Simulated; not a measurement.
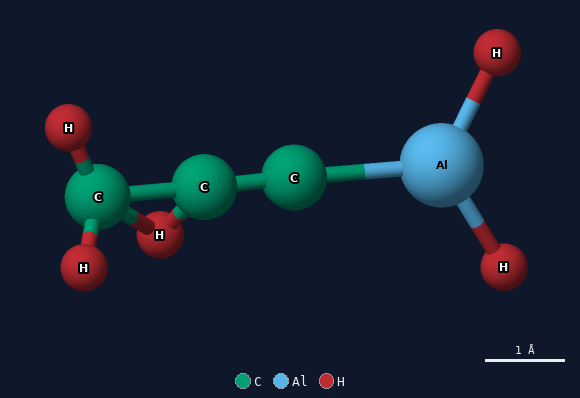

Starting structure of C3H5Al. The picture is a ball-and-stick view, seen at a tilt.

The run was meant to prepare an end point of a later path (hydrogen shift) calculation, from a guessed geometry; whether the relaxed structure still is that end point isn't judged here.

Theory: RKS r2SCAN/def2-SVP.

Input
```yaml
crystal:
  periodic: [false, false, false]
  atoms:
    - { symbol: C, position_ang: [0.3873, 1.64, -1.0954] }
    - { symbol: C, position_ang: [0.0951, 0.4742, -0.3184] }
    - { symbol: C, position_ang: [-0.1317, -0.5165, 0.3193] }
    - { symbol: Al, position_ang: [-0.3431, -2.1091, 1.3769] }
    - { symbol: H, position_ang: [1.034, 2.3474, -0.5754] }
    - { symbol: H, position_ang: [0.7892, 1.4219, -2.0833] }
    - { symbol: H, position_ang: [-0.62722, 1.25227, -0.0715] }
    - { symbol: H, position_ang: [-0.3463, -3.5354, 0.6691] }
    - { symbol: H, position_ang: [-0.8002, -1.9814, 2.9673] }
basis:
  gaussian: { orbitals: def2-SVP }
hamiltonian:
  xc: r2scan
relax:
  f_tol: 0.02
  max_steps: 50
```

Run as
```bash
dft run input.yaml --threads 2 --pin off --max-ram 3072MiB --backend cpu --events-out ev --progress --plain --runs-dir out
```

Question: Predict the outcome.

Answer: The energy falls by 374.0 kJ/mol in 11 geometry steps. The largest force component goes from 5.9 to 0.0054 eV/Å. The atom that moves furthest after the best rigid fit is H7 (1.32 Å). Largest moves by element: H 1.32 Å, C 0.21 Å, Al 0.18 Å. Some distances before and after: C2–H7 1.090 → 2.110 Å, C1–H7 1.493 → 1.102 Å, Al4–H9 1.660 → 1.586 Å, C2–C3 1.200 → 1.230 Å. Bonds break: C2–H7 (1.09 → 2.11 Å). Among the angles between lasting bonds that change: C2–C3–Al4 175.3° → 179.8°, C2–C1–H6 113.9° → 111.5°, H5–C1–H6 110.1° → 108.1°. The run took 29 s on 2 threads of AMD EPYC 7R13 Processor (Zen 3) (shared host), peak memory 0.15 GiB.

Final geometry:

```xyz
9

C     0.3106    1.5924   -0.9229
C     0.0962    0.3712   -0.1704
C    -0.0861   -0.6641    0.4685
Al   -0.3739   -2.2606    1.4595
H     1.0315    2.2522   -0.4131
H     0.6964    1.3808   -1.9333
H    -0.6317    2.1537   -1.0336
H    -0.4043   -3.6548    0.7041
H    -0.5816   -2.1773    3.0297
```

The end point in the same view:

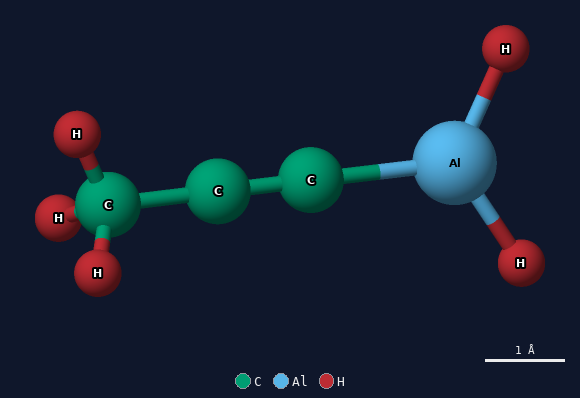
